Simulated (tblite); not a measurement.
# Run report: C₄H₁₂N₂Si, geometry relaxation

System: C₄H₁₂N₂Si.
Method: GFN2-xTB geometry optimisation, gas phase (tblite 0.8.0).

It belongs to a series of runs on one base structure; here: H on C replaced by allyl.

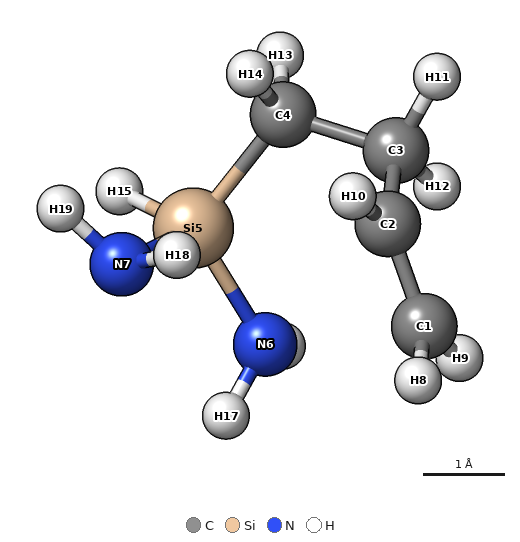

**Figure 1.** The starting structure (ball-and-stick view, seen at a tilt; atoms are numbered from 1 in the order of the input).

**Summary**

```json
{"quantity": "outcome", "value": "converged"}
{"quantity": "total energy", "value": "−605.3616 eV"}
{"quantity": "hardware", "value": "1 CPU thread, shared host"}
{"quantity": "wall time", "value": "1.6 s"}
{"quantity": "peak memory", "value": "0.18 GiB"}
```

**Input**
```
{"job": {"kind": "relax", "xc": "GFN2-xTB", "basis": "xTB"}, "charge": 0, "multiplicity": 1}
C      1.947100    -0.373600     1.122700
C      1.548100     0.490300     0.153500
C      1.126900     0.012000    -1.179800
C     -0.298500     0.483600    -1.400400
Si    -1.488500    -0.179700    -0.130000
N     -0.885100    -1.644300     0.685600
N     -1.643100     1.083500     1.134200
H      2.262100    -0.010100     2.111900
H      1.951900    -1.449300     0.952800
H      1.553300     1.551500     0.375200
H      1.733300     0.571400    -1.928200
H      1.218400    -1.080500    -1.300000
H     -0.694200     0.236500    -2.393500
H     -0.289400     1.595700    -1.340500
H     -2.783200    -0.432200    -0.788100
H     -1.136000    -2.521100     0.199100
H     -1.192600    -1.692400     1.692200
H     -0.685300     1.499400     1.227300
H     -2.255100     1.868400     0.798500
```

The first line tells a small driver script what to run in tblite; the rest is the geometry in Å.

Launched with:
```bash
OMP_NUM_THREADS=1 python <driver script> task.json out
```

**Output**
```
step      E/eV     max force
  0    -604.73505    3.085
  1    -604.96126    2.256
  2    -605.04719    0.593
  3    -605.07571    0.449
  4    -605.10069    0.382
  5    -605.11427    0.387
  6    -605.13487    0.361
  7    -605.15189    0.336
  8    -605.16712    0.262
  9    -605.17674    0.212
 10    -605.18380    0.248
 11    -605.19122    0.287
 12    -605.20127    0.302
 13    -605.21252    0.257
 14    -605.22257    0.224
 15    -605.23005    0.235
 16    -605.23604    0.225
 17    -605.24228    0.181
 18    -605.24780    0.149
 19    -605.25187    0.139
 20    -605.25559    0.148
 21    -605.25953    0.166
 22    -605.26314    0.154
 23    -605.26596    0.138
 24    -605.26813    0.104
 25    -605.27029    0.113
 26    -605.27288    0.113
 27    -605.27556    0.127
 28    -605.27773    0.130
 29    -605.27939    0.116
 30    -605.28079    0.118
 31    -605.28240    0.151
 32    -605.28442    0.130
 33    -605.28616    0.101
 34    -605.28762    0.081
 35    -605.28940    0.118
 36    -605.29179    0.150
 37    -605.29491    0.150
 38    -605.29817    0.142
 39    -605.30124    0.161
 40    -605.30358    0.195
 41    -605.30729    0.155
 42    -605.31159    0.116
 43    -605.31360    0.106
 44    -605.31486    0.101
 45    -605.31609    0.094
 46    -605.31778    0.111
 47    -605.31922    0.099
 48    -605.31997    0.066
 49    -605.32041    0.057
 50    -605.32083    0.060
 51    -605.32127    0.103
 52    -605.32182    0.060
 53    -605.32234    0.050
 54    -605.32302    0.048
 55    -605.32342    0.057
 56    -605.32405    0.045
 57    -605.32447    0.043
 58    -605.32485    0.046
 59    -605.32518    0.049
 60    -605.32550    0.039
 61    -605.32576    0.041
 62    -605.32601    0.044
 63    -605.32633    0.051
 64    -605.32678    0.067
 65    -605.32727    0.062
 66    -605.32764    0.044
 67    -605.32787    0.044
 68    -605.32812    0.052
 69    -605.32854    0.064
 70    -605.32928    0.081
 71    -605.33030    0.083
 72    -605.33138    0.059
 73    -605.33232    0.078
 74    -605.33328    0.097
 75    -605.33414    0.108
 76    -605.33557    0.110
 77    -605.33719    0.142
 78    -605.33873    0.100
 79    -605.33987    0.099
 80    -605.34098    0.097
 81    -605.34204    0.121
 82    -605.34331    0.129
 83    -605.34446    0.081
 84    -605.34523    0.066
 85    -605.34606    0.076
 86    -605.34738    0.088
 87    -605.34897    0.091
 88    -605.35048    0.093
 89    -605.35085    0.117
 90    -605.35144    0.144
 91    -605.35116    0.203
 92    -605.35230    0.055
 93    -605.35260    0.050
 94    -605.35326    0.086
 95    -605.35379    0.073
 96    -605.35411    0.040
 97    -605.35433    0.033
 98    -605.35465    0.042
 99    -605.35496    0.048
100    -605.35523    0.044
101    -605.35548    0.044
102    -605.35580    0.082
103    -605.35615    0.062
104    -605.35656    0.057
105    -605.35703    0.041
106    -605.35741    0.037
107    -605.35770    0.033
108    -605.35796    0.039
109    -605.35820    0.055
110    -605.35845    0.041
111    -605.35873    0.040
112    -605.35898    0.065
113    -605.35923    0.049
114    -605.35951    0.038
115    -605.35979    0.040
116    -605.35992    0.037
117    -605.36010    0.027
118    -605.36025    0.033
119    -605.36037    0.026
120    -605.36045    0.021
121    -605.36051    0.015
122    -605.36056    0.019
123    -605.36061    0.026
124    -605.36067    0.030
125    -605.36076    0.029
126    -605.36090    0.024
127    -605.36103    0.024
128    -605.36114    0.022
129    -605.36122    0.019
130    -605.36130    0.020
131    -605.36140    0.019
132    -605.36149    0.018
133    -605.36155    0.018
134    -605.36157    0.010
```

**Trajectory as extended XYZ (Å, eV, eV/Å), 6 of the 135 frames kept, from step=0 to step=134**
```
19
Properties=species:S:1:pos:R:3:forces:R:3 step=0 energy=-604.73505
C     1.9471   -0.3736    1.1227   -0.3460   1.2840  -0.7600
C     1.5481    0.4903    0.1535    1.1200  -1.9240   2.1350
C     1.1269    0.0120   -1.1798    0.1970   0.7750  -0.9240
C    -0.2985    0.4836   -1.4004   -0.2500   0.5590  -0.7290
Si   -1.4885   -0.1797   -0.1300   -0.5750  -0.5550   1.8480
N    -0.8851   -1.6443    0.6856   -1.0680   0.2970   0.4280
N    -1.6431    1.0835    1.1342    0.4570   0.6900  -1.2310
H     2.2621   -0.0101    2.1119   -0.2210  -0.3200  -0.6410
H     1.9519   -1.4493    0.9528    0.0310   0.5210   0.1100
H     1.5533    1.5515    0.3752   -0.0520  -0.0830  -0.2850
H     1.7333    0.5714   -1.9282    0.0590  -0.6960   0.1340
H     1.2184   -1.0805   -1.3000    0.0700   0.5950   0.1170
H    -0.6942    0.2365   -2.3935    0.4690   0.0450  -0.0030
H    -0.2894    1.5957   -1.3405   -0.0880  -0.5960  -0.1440
H    -2.7832   -0.4322   -0.7881   -0.0390   0.1220   0.1100
H    -1.1360   -2.5211    0.1991    0.2430   0.7680   0.6090
H    -1.1926   -1.6924    1.6922    0.4530  -0.0610  -1.5720
H    -0.6853    1.4994    1.2273   -1.2100  -0.3870   0.2210
H    -2.2551    1.8684    0.7985    0.7500  -1.0350   0.5760
19
Properties=species:S:1:pos:R:3:forces:R:3 step=27 energy=-605.27556
C     2.0023   -0.3362    1.1197   -0.0170   0.0140  -0.0020
C     1.6228    0.4736    0.1495   -0.0210   0.0030   0.0140
C     1.1629    0.0121   -1.1934   -0.0090  -0.0280  -0.0180
C    -0.2815    0.4233   -1.4892   -0.0930   0.0130   0.0130
Si   -1.5471   -0.0733   -0.1471   -0.1100  -0.0480   0.0040
N    -0.9590   -1.4972    0.6223   -0.0050   0.0160  -0.0070
N    -1.7524    1.0119    1.1835   -0.0180   0.0070  -0.0310
H     2.3337    0.0200    2.0802   -0.0100   0.0430   0.0160
H     1.9822   -1.4050    0.9922    0.0520  -0.0090  -0.0100
H     1.6195    1.5465    0.2963    0.0350   0.0260  -0.0030
H     1.8181    0.4378   -1.9591    0.0500   0.0460  -0.0490
H     1.2494   -1.0717   -1.2512   -0.0260  -0.0850   0.0360
H    -0.5743   -0.0046   -2.4473    0.0260  -0.0430  -0.0550
H    -0.3259    1.5035   -1.6258    0.0320   0.0960   0.0140
H    -2.8914   -0.1455   -0.7588    0.0840   0.0040   0.0290
H    -0.9546   -2.3713    0.1255    0.0130   0.0010   0.0330
H    -1.2328   -1.6228    1.5826   -0.0380  -0.1180  -0.0280
H    -0.9208    1.3077    1.6671    0.0310   0.0010   0.0460
H    -2.3611    1.8005    1.0455    0.0240   0.0580  -0.0040
19
Properties=species:S:1:pos:R:3:forces:R:3 step=54 energy=-605.32302
C     2.0675   -0.2170    1.1291   -0.0250   0.0040   0.0200
C     1.6276    0.5064    0.1181   -0.0240   0.0160  -0.0060
C     1.1382   -0.0530   -1.1750   -0.0310   0.0070  -0.0360
C    -0.2988    0.3918   -1.4697    0.0030   0.0100  -0.0190
Si   -1.5758   -0.0554   -0.1163    0.0240   0.0200  -0.0330
N    -1.0406   -1.5253    0.6069   -0.0300   0.0230  -0.0120
N    -1.7533    1.0312    1.2149   -0.0040  -0.0190  -0.0210
H     2.4001    0.2275    2.0515    0.0250   0.0020   0.0190
H     2.1005   -1.2920    1.0755    0.0230  -0.0100   0.0170
H     1.5873    1.5856    0.1916    0.0230   0.0400   0.0110
H     1.7936    0.2963   -1.9822   -0.0070  -0.0130   0.0000
H     1.1919   -1.1425   -1.1457   -0.0070   0.0100  -0.0030
H    -0.6013   -0.0349   -2.4284   -0.0010  -0.0060   0.0360
H    -0.3064    1.4756   -1.6115    0.0030  -0.0230   0.0070
H    -2.9129   -0.0532   -0.7365    0.0030  -0.0060  -0.0070
H    -0.7467   -2.2698   -0.0022   -0.0090  -0.0310   0.0000
H    -1.5877   -1.8967    1.3655   -0.0020   0.0030   0.0130
H    -1.0093    1.0736    1.8921    0.0290  -0.0210   0.0020
H    -2.0836    1.9610    1.0148    0.0090  -0.0060   0.0140
19
Properties=species:S:1:pos:R:3:forces:R:3 step=80 energy=-605.34098
C     2.1035   -0.0158    1.1567   -0.0360  -0.0130   0.0110
C     1.6386    0.6216    0.0991   -0.0120  -0.0240  -0.0170
C     1.1403   -0.0680   -1.1294    0.0090  -0.0030  -0.0320
C    -0.2895    0.3482   -1.4859    0.0330   0.0180   0.0130
Si   -1.5897   -0.0616   -0.1499   -0.0150  -0.0030   0.0010
N    -1.2090   -1.6211    0.4840   -0.0650  -0.0280   0.0530
N    -1.6368    0.9162    1.2714   -0.0120   0.0440   0.0510
H     2.4657    0.4912    2.0356   -0.0070   0.0240  -0.0160
H     2.1306   -1.0926    1.1795    0.0300  -0.0080   0.0500
H     1.6019    1.7049    0.0789    0.0010  -0.0300  -0.0200
H     1.8076    0.1795   -1.9660   -0.0330  -0.0040   0.0360
H     1.1764   -1.1483   -0.9758    0.0230   0.0300  -0.0150
H    -0.5618   -0.1208   -2.4339    0.0040   0.0110   0.0410
H    -0.3051    1.4249   -1.6645   -0.0040   0.0190  -0.0380
H    -2.9222    0.1085   -0.7556   -0.0040   0.0150   0.0040
H    -1.0650   -2.3817   -0.1597   -0.0160   0.0150  -0.0050
H    -1.7789   -1.9321    1.2567    0.0730  -0.0070  -0.0640
H    -0.9306    0.7483    1.9690    0.0430  -0.0260   0.0090
H    -1.7859    1.9078    1.1822   -0.0120  -0.0290  -0.0600
19
Properties=species:S:1:pos:R:3:forces:R:3 step=107 energy=-605.35770
C     2.1135    0.2605    1.2059   -0.0180   0.0060   0.0180
C     1.6438    0.7295    0.0654    0.0140   0.0060  -0.0240
C     1.1508   -0.1118   -1.0653    0.0070  -0.0040   0.0030
C    -0.2744    0.2680   -1.4804    0.0040  -0.0010   0.0020
Si   -1.6018   -0.0551   -0.1464    0.0000   0.0070   0.0220
N    -1.4526   -1.7251    0.2670    0.0130   0.0010  -0.0240
N    -1.4545    0.7437    1.3781    0.0140  -0.0300  -0.0010
H     2.4646    0.9113    1.9893    0.0110   0.0010   0.0210
H     2.1666   -0.7972    1.4054   -0.0080  -0.0010  -0.0100
H     1.6047    1.7995   -0.1041   -0.0150  -0.0050  -0.0080
H     1.8225    0.0342   -1.9209   -0.0150  -0.0120   0.0190
H     1.1879   -1.1645   -0.7802   -0.0230   0.0120  -0.0130
H    -0.5299   -0.2849   -2.3855    0.0110   0.0070  -0.0160
H    -0.2882    1.3242   -1.7561   -0.0080   0.0020  -0.0070
H    -2.9030    0.3977   -0.6688    0.0110   0.0090  -0.0020
H    -1.5380   -2.4002   -0.4753    0.0080  -0.0090   0.0170
H    -1.9594   -2.0438    1.0765   -0.0200  -0.0030  -0.0010
H    -0.7591    0.3744    2.0072    0.0200   0.0220   0.0150
H    -1.4032    1.7490    1.3807   -0.0060  -0.0050  -0.0110
19
Properties=species:S:1:pos:R:3:forces:R:3 step=134 energy=-605.36157
C     2.0818    0.2895    1.2159   -0.0060   0.0020   0.0020
C     1.6365    0.7378    0.0571    0.0060   0.0030  -0.0040
C     1.1474   -0.1232   -1.0599   -0.0010  -0.0020   0.0030
C    -0.2736    0.2595   -1.4842   -0.0010  -0.0010  -0.0010
Si   -1.5900   -0.0528   -0.1363   -0.0010  -0.0010  -0.0010
N    -1.4755   -1.7332    0.2415    0.0020  -0.0010   0.0010
N    -1.3935    0.7061    1.4026    0.0070  -0.0070   0.0020
H     2.4259    0.9510    1.9939    0.0060   0.0020   0.0030
H     2.1230   -0.7652    1.4340   -0.0010  -0.0020  -0.0010
H     1.6010    1.8036   -0.1364    0.0080   0.0010   0.0010
H     1.8243   -0.0016   -1.9142   -0.0020   0.0060   0.0020
H     1.1708   -1.1704   -0.7559    0.0010  -0.0050   0.0050
H    -0.5273   -0.2990   -2.3864   -0.0060   0.0010  -0.0020
H    -0.2845    1.3138   -1.7677   -0.0010  -0.0020  -0.0020
H    -2.8821    0.4569   -0.6259   -0.0040  -0.0060  -0.0010
H    -1.5293   -2.3984   -0.5122    0.0000   0.0040  -0.0070
H    -2.0122   -2.0639    1.0268   -0.0020   0.0020   0.0010
H    -0.6208    0.3872    1.9662   -0.0010   0.0030   0.0030
H    -1.4319    1.7115    1.4338   -0.0020   0.0040  -0.0030
```

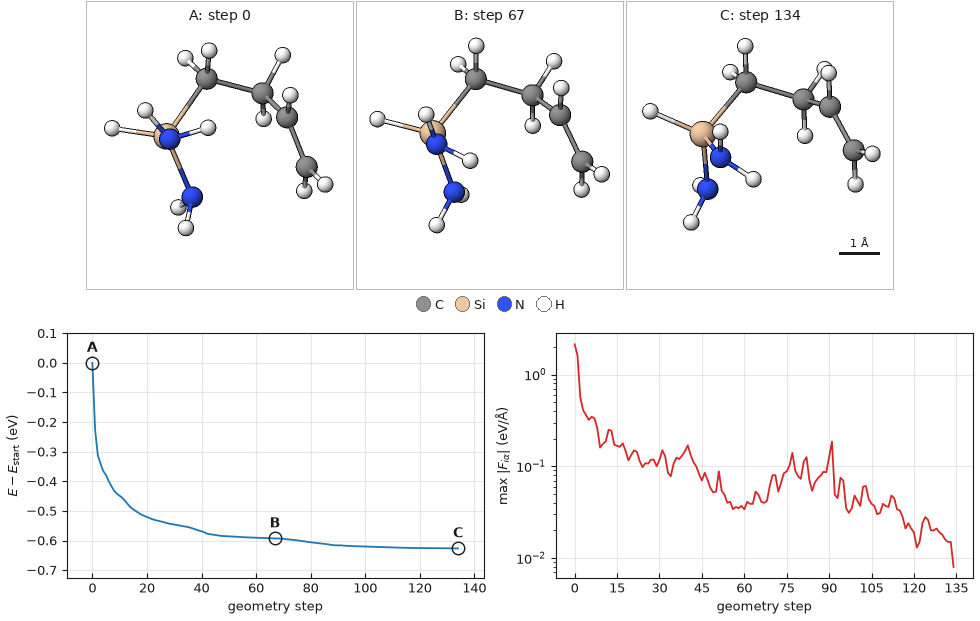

**Figure 2.** Frames of the relaxation (ball-and-stick view, seen on its broad side) above the curves, on which the letters mark them (steps are counted from 0).

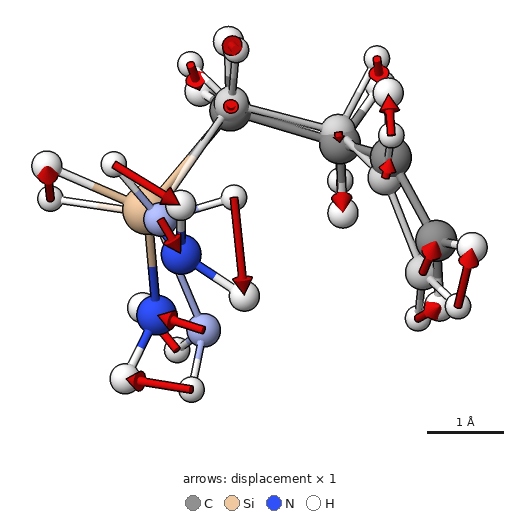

**Figure 3.** Start (faint) and end (solid) with the displacements as red arrows, at true length (ball-and-stick view, seen on its broad side). The two geometries are laid on each other by the best rigid fit. The largest move after the best rigid fit is that of H18, 1.36 Å. By element the largest moves are H 1.36 Å, N 0.72 Å, C 0.70 Å, Si 0.15 Å. Among the contacts that change: Si5–N7 1.794 → 1.727 Å, Si5–N6 1.782 → 1.726 Å, C4–Si5 1.863 → 1.910 Å, N6–H17 1.054 → 1.007 Å. Among the angles that change: C4–Si5–N7 106.6° → 118.6°, Si5–N7–H18 105.3° → 116.5°, C4–Si5–N6 112.9° → 105.5°. The energy falls by 0.627 eV in 134 geometry steps. The largest force component goes from 2.1 to 0.008 eV/Å. (Atoms are counted from 1 in the order of the input.)

Hardware used: one thread of Arm Neoverse N1. The machine was shared with other jobs.
